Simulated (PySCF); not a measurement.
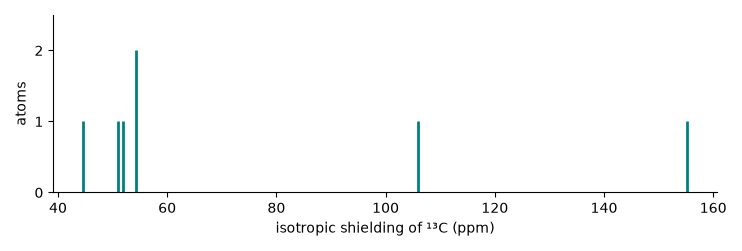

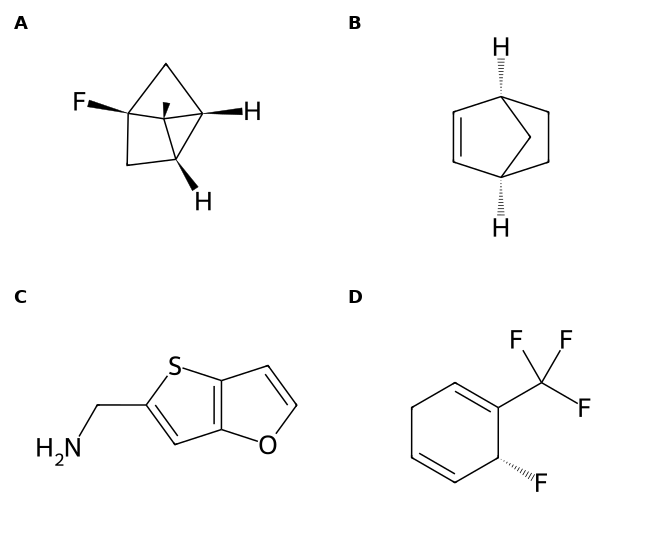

The sticks are computed shieldings of one of the molecules, for one fixed geometry (GFN2-xTB) with near-equal lines merged to their mean. Low shielding means a high chemical shift. Method: GIAO PBE0/pcSseg-1 NMR shielding, non-relativistic, gas phase (PySCF 2.14.0).

> Match the spectrum to a structure.

D, `F[C@@H]1C=CCC=C1C(F)(F)F`. Its 7 C atoms give lines at 44.6, 51.0, 51.8, 54.3 (2 atoms), 106.0, 155.1 ppm.

Time and hardware: 4 timed runs behind this (PBE0/pcSseg-1 NMR shielding; inputs of 17 atoms) needed 20 to 38 s of wall time each, on one thread (processor not recorded).
